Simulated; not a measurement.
System: Y2C3, space group P6/mmm (No. 191), 5 atoms in the cell.

```cif
data_structure
_symmetry_space_group_name_H-M 'P 1'
_symmetry_Int_Tables_number 1
_cell_length_a 5.8374
_cell_length_b 5.8374
_cell_length_c 3.5921
_cell_angle_alpha 90.000
_cell_angle_beta 90.000
_cell_angle_gamma 120.000
_cell_volume 106.00
loop_
_atom_site_label
_atom_site_type_symbol
_atom_site_fract_x
_atom_site_fract_y
_atom_site_fract_z
_atom_site_occupancy
Y1 Y 0.33333 0.66667 0.50000 1
Y2 Y 0.66667 0.33333 0.50000 1
C1 C 0.50000 0.00000 0.00000 1
C2 C 0.00000 0.50000 0.00000 1
C3 C 0.50000 0.50000 0.00000 1
```

Method: DFT PBE, scalar-relativistic, plane waves, PAW, no spin polarisation, 6×6×10 k mesh, 420 eV cutoff, Gaussian smearing of 0.1 eV.

What will the band structure and density of states look like? The path is Γ–M–K–Γ–A–L–H–A|L–M|H–K.

A metal: 2 bands cross the Fermi level along this path. The last band that the electron count would fill rises to 0.92 eV above the Fermi level at Γ, leaving holes there, and the next band dips to 0.21 eV below it between L and H, holding electrons: an overlap of 1.13 eV. At M the nearest levels lie 0.45 eV below and 0.18 eV above the Fermi level. The density of states at the Fermi level isn't well fixed here: it changes fast, and within 0.3 eV it runs from 1.7 to 4.4 per eV and cell.

The structure is an invented one, so it need not be a known or stable phase.

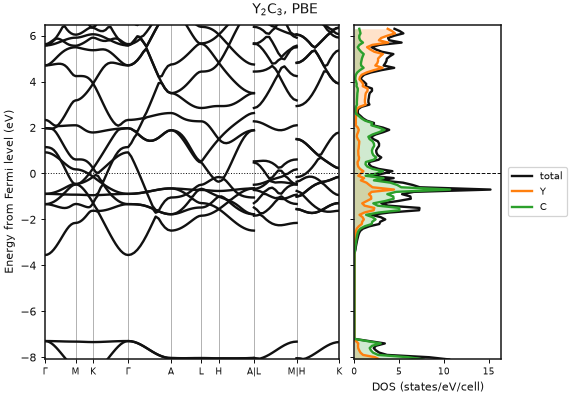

Band structure and density of states. Energies are counted from the Fermi level. The partial curves are projected on Löwdin-orthogonalised atomic shells.

Cost: the PBE single point behind this (5 atoms in its input) needed 40 s on one thread of Arm Neoverse V2, with a peak memory of 0.47 GiB. The command was `dft run input.yaml --threads 1 --pin off --max-ram 2560MiB --backend cpu --events-out ev --progress --plain --runs-dir out`. The host was shared with other jobs. The program was a development build.
